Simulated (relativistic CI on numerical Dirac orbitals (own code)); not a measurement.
```
atom Mo  Z=42  charge=5  electrons=37
nucleus A=98  rms_radius_fm=4.4091
hamiltonian dirac-coulomb  breit=on  qed=on  c_scale=1
orbitals kli  potential=per-configuration
slater_scale 0.8
correlation none
mixing on
configurations
  [Kr] 4d
  [Ne] 3s2 3p5 3d10 4s2 4p6 4d2
end
absorption M2,3 T=300 lorentz=3.0 gauss=0.4
crystal_field Oh 10Dq=40650
```

Multiplet model: relativistic Dirac–Coulomb–Breit theory, one configuration a step, Slater integrals scaled by 0.8, 300 K, Voigt broadening (Lorentzian 3 eV, Gaussian 0.4 eV full widths), computed with a radial Dirac CI code.

The M₂,₃ X-ray absorption spectrum that results, with the strongest transitions as sticks:

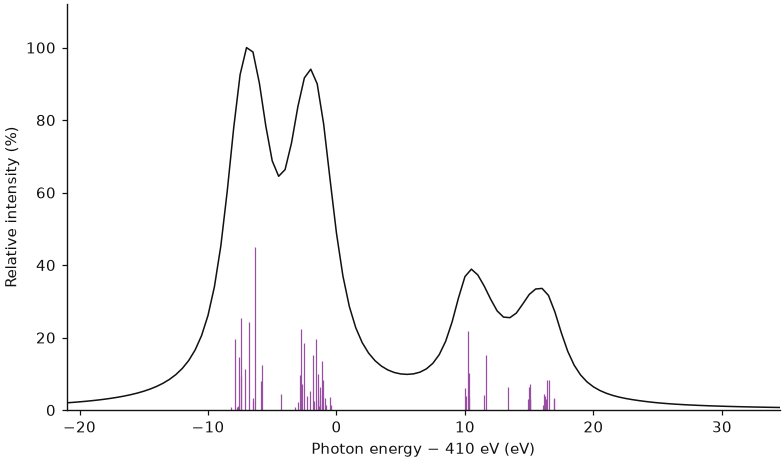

The main maxima lie at 403.2 eV (100), 407.9 eV (94), 420.5 eV (39) and 425.8 eV (34), heights in % of the largest; the centroid is at 410.3 eV. The lower edge holds 0.71 of the intensity (branching ratio, edges parted at 416 eV, split at the minimum of the curve and uncertain by about 0.02), and the core spin-orbit splitting of the orbitals is 17.9 eV. The ground state has S = 0.50.

Note: free-ion energies, so absolute edge positions are off by a few eV from solids.
